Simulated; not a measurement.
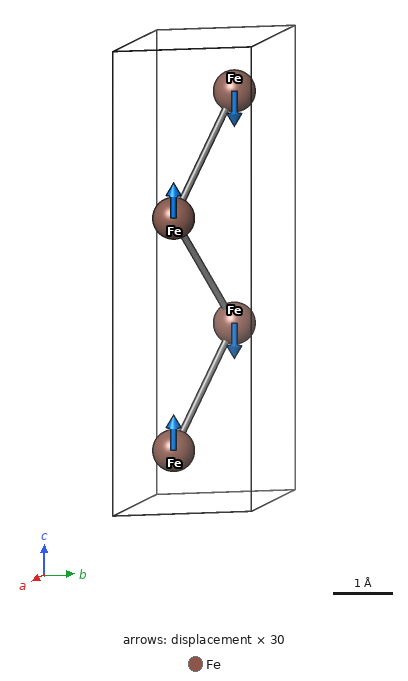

This is a relaxation of a crystal of Fe (built on the hcp type). The starting structure is drawn; blue arrows show the displacements (the part carried along by the change of the cell is left out), magnified 30 times.

A ball-and-stick model of the cell of the calculation, seen slightly off an axis.

Case: volume 10.363 Å^3/atom.

Method: DFT PBE, scalar-relativistic, plane waves, PAW. Set-up: plane-wave cutoff 420 eV; k-point mesh 18 × 18 × 5; occupations gaussian; smearing width 0.05 eV; collinear spin; cell relaxed at fixed volume; force threshold 0.04 eV/Å; at most 40 steps.

Q: Describe the change and its energy.

A: The largest moves relative to the cell, 0.021 Å, are those of Fe atoms. The drawn cell changes at constant volume: a = b 2.433 → 2.474 Å (+1.7 %), c 8.088 → 7.818 Å (−3.3 %). Near-neighbour distances that change, for instance: Fe–Fe 2.498 → 2.421 Å, Fe–Fe 2.433 → 2.474 Å, Fe–Fe 2.426 → 2.421 Å. The space group (tolerance 0.01 Å) goes from P-3m1 (No. 164) to P6_3/mmc (No. 194). Over 2 accepted moves (3 points after the start) the energy falls by 25.6 meV per atom. Largest force component: 0.34 eV/Å at the start, 0.00027 eV/Å at the end. The pressure goes from −3.35 to −4.50 GPa. The SCF was repeated once at an unchanged geometry on a basis and grid sized afresh for the cell, which shifted the energy by 0.1 meV per atom at most. The program noted that the starting moments weren't kept.

Run time: the PBE fixed-volume relaxation behind this (4 atoms in its input) took 2.3 min of wall time on 2 threads (processor not recorded). The program was a development build.
